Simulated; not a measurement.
# Bands of Sc2C(OH)2 MXene monolayer along high-symmetry lines in an electric field

Sc2C(OH)2 MXene monolayer, with a = 3.278 Å in the plane. Calculated with the PBE functional (a plane-wave cutoff of 420 eV and 18 × 18 × 1 k-points). The field stands at right angles to the layer. Each panel has its zero at its own valence-band top.

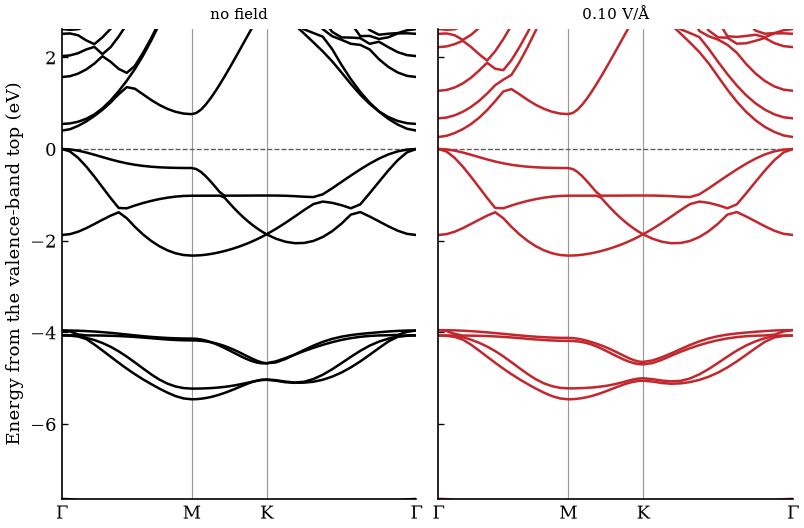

| field | gap on the path (eV) | smallest vertical gap (eV) | valence top | conduction bottom |
| --- | --- | --- | --- | --- |
| no field | 0.40 | 0.40 | Γ | Γ |
| 0.10 V/Å | 0.26 | 0.26 | Γ | Γ |

The gap on this path is largest with no field, 0.40 eV, and smallest with 0.10 V/Å, 0.26 eV. PBE as a rule gives too small a gap, so the measured one is probably larger.

Run times and hardware (PBE-D3(BJ), Sc2H2CO2, 7 atoms, k-mesh 18×18×1, cutoff 420 eV), all on 2 threads of Intel Xeon 6975P-C (Granite Rapids), shared host:

| run | wall time |
| --- | --- |
| SCF, bands and DOS | 14 s |
| SCF and bands | 15 s |
